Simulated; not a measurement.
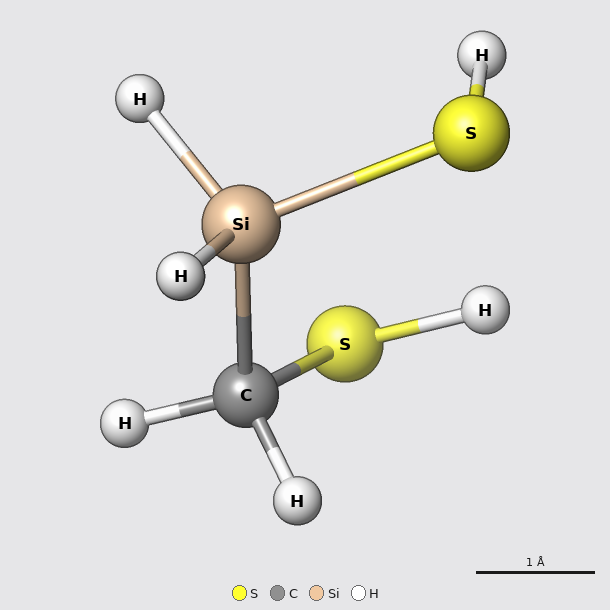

Starting geometry of the run.

Input:

```yaml
crystal:
  periodic: [false, false, false]
  atoms:
    - {symbol: S, position_ang: [-1.894515, -0.790267, -0.131246]}
    - {symbol: C, position_ang: [-0.194503, -1.091582, 0.418049]}
    - {symbol: Si, position_ang: [0.822397, 0.485838, 0.427623]}
    - {symbol: S, position_ang: [0.818202, 1.467656, -1.472656]}
    - {symbol: H, position_ang: [-1.577768, -0.332973, -1.354625]}
    - {symbol: H, position_ang: [0.266130, -1.885870, -0.172289]}
    - {symbol: H, position_ang: [-0.280529, -1.454731, 1.446608]}
    - {symbol: H, position_ang: [0.284643, 1.394410, 1.469333]}
    - {symbol: H, position_ang: [2.253195, 0.176359, 0.686790]}
    - {symbol: H, position_ang: [-0.414152, 1.980061, -1.314688]}
basis:
  gaussian: {orbitals: def2-SVP}
hamiltonian: {xc: {name: r2SCAN}, dispersion: rvv10}
md: {timestep: 0.5 fs, n_steps: 50, ensemble: nvt_nose_hoover, temperature: 700, initial_velocities: maxwell_boltzmann, seed: 228}
```

It was started with:

```sh
dft run in.yaml --threads 2 --pin off --events-out ev --progress --plain --max-ram 4352MiB
```

What the program printed (its end):

```
mean field -30668.25093331 eV, -1127.0374341121 hartree, gradient 1.3e-5 eV, S^2 0.000000; 1 other end points of the search recorded, 0 dependent functions left out
the calculation of the forces begins
reference -30668.25094228 eV, -1127.0374344417 hartree; 29, 29 occupied and 69, 69 virtual orbitals, 1112 factors
md step    50: t =    25.00 fs  T =   306.0 K  F+E_penalty+E_count = -30668.25093331 eV  E_kin = 0.316478 eV  conserved = -30667.94357804 eV  (30 SCF iters)
Total energy: -30668.25094228 eV, -1127.0374344417 hartree
Atom 0 at    -1.881468    -0.741410    -0.133925 Å, force    -0.181833    -0.547499     1.223916 eV/Å
Atom 1 at    -0.117389    -1.138657     0.326919 Å, force     0.250217    -0.672483    -1.172005 eV/Å
Atom 2 at     0.810069     0.500648     0.494710 Å, force    -0.672276     0.367681    -0.994049 eV/Å
Atom 3 at     0.795511     1.424120    -1.490810 Å, force     0.373979    -0.044864     0.524490 eV/Å
Atom 4 at    -1.620887     0.091992    -1.146073 Å, force     0.295889     0.020098    -0.352026 eV/Å
Atom 5 at     0.178848    -1.881758    -0.505784 Å, force     0.302505     1.013848     1.454738 eV/Å
Atom 6 at     0.022152    -1.586172     1.348229 Å, force    -0.849658    -0.158711    -0.640151 eV/Å
Atom 7 at    -0.012271     1.313248     1.464899 Å, force     0.350297    -0.135772    -0.117519 eV/Å
Atom 8 at     2.228779     0.419407     0.834735 Å, force     0.503581    -0.170137     0.286345 eV/Å
Atom 9 at    -0.533715     1.499608    -1.355561 Å, force    -0.372701     0.327840    -0.213738 eV/Å
Dipole moment:     0.113304    -0.140482     0.177774 e Å
```

The run converged.

The run behind this (10 atoms in its input) took 4.7 min of wall time on 2 threads of Arm Neoverse V2. The host was shared, so the time is rough. The program was a development build.
